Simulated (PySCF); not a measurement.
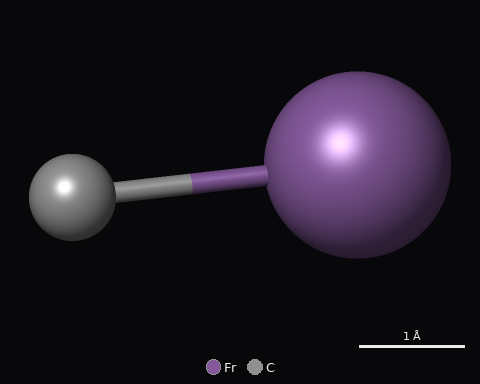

A diatomic species, drawn at its HSE06/cc-pVTZ-DK/X2C (UKS) bond length. The species is neutral and a spin quartet. Singly occupied orbitals: π↑↑ σ↑. Program: PySCF 2.14.0; spin-free X2C-1e, Gaussian nucleus.

Give the equilibrium distance, the harmonic wavenumber and the dissociation energy to ground-configuration atoms with CCSD/cc-pVTZ-DK/X2C (UHF); HSE06/cc-pVTZ-DK/X2C (UKS); TPSSh/cc-pVTZ-DK/X2C (UKS).

The species is CFr.

```tsv
level	r_e (Å)	ω_e (cm⁻¹)	D_e (eV)
CCSD/cc-pVTZ-DK/X2C (UHF)	2.789	309	1.99
HSE06/cc-pVTZ-DK/X2C (UKS)	2.783	300	2.22
TPSSh/cc-pVTZ-DK/X2C (UKS)	2.788	296	2.36
```
